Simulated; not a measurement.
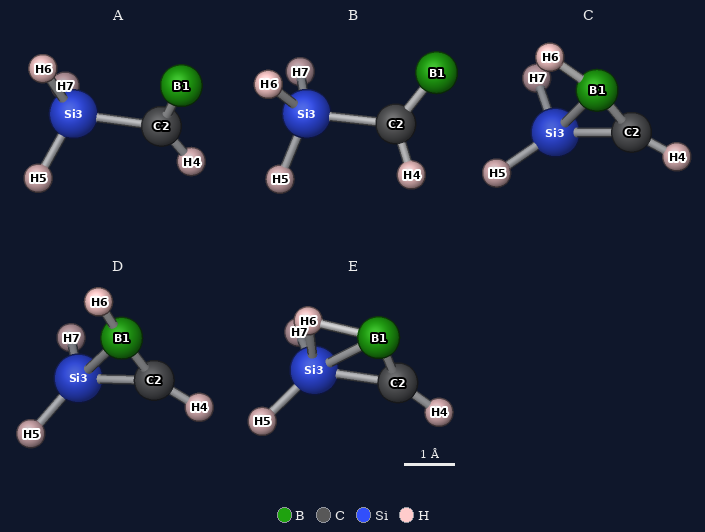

5 geometries from one relaxation of CH4BSi (multiplicity 2), in shuffled order. Style: ball-and-stick. Shown at a tilt.

All numbers below come from UKS PBE0-D4/def2-TZVP. Settings: force threshold 0.005 eV/Å; at most 200 steps.

Order the frames from highest to lowest energy.

B, A, E, C, D. They are steps 0, 11, 18, 25, 35, at +1.242 eV, +1.116 eV, +0.759 eV, +0.310 eV relative to the last. H6 moves most after the best rigid fit: 1.80 Å. Largest moves by element: H 1.80 Å, B 1.71 Å, Si 0.60 Å, C 0.18 Å. Some distances before and after: B1–H6 3.435 → 1.178 Å, Si3–H6 1.469 → 3.063 Å, B1–Si3 2.896 → 2.179 Å, C2–Si3 1.887 → 1.817 Å. New bonds form: B1–H6 (3.44 → 1.18 Å). Bonds break: Si3–H6 (1.47 → 3.06 Å). Bond angles that change, for instance: B1–C2–Si3 124.2° → 84.8°, B1–C2–H4 123.8° → 145.3°, Si3–C2–H4 112.0° → 129.9°. After 32 accepted moves (35 points after the start) the energy has fallen by 1.242 eV. The largest force component goes from 0.75 to 0.0034 eV/Å. The line search rejected the trial steps at points 3, 21, 29 of the run. The run took 3 min on 2 threads of Arm Neoverse N1, with other jobs on the host.
